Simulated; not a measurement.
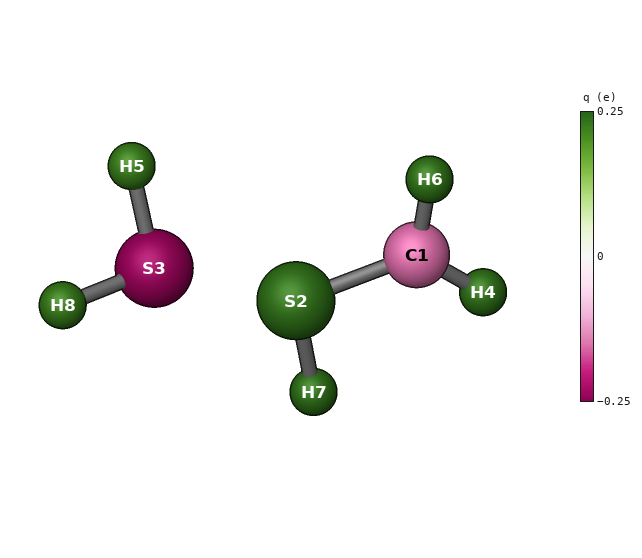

Atoms are coloured by their Mulliken charges. The species has charge +1 and is a spin singlet. The computed structure is the end point of a PBE0-D4/def2-TZVP optimisation. No frequency run is at hand to confirm it as a minimum. Method: RKS PBE0-D4/def2-TZVP.

Give the Mulliken charges atom by atom.

| atom | value (e) |
| --- | --- |
| C1 | −0.15 |
| S2 | 0.23 |
| S3 | −0.24 |
| H4 | 0.24 |
| H5 | 0.22 |
| H6 | 0.23 |
| H7 | 0.24 |
| H8 | 0.23 |

Mulliken values depend strongly on the basis set and can even reverse the polarity of a bond.

The PBE0-D4/def2-TZVP run behind this (8 atoms in its input) took 24 s (wall time) on 2 threads of Arm Neoverse V1. The host was shared with other jobs. The program was a development build.
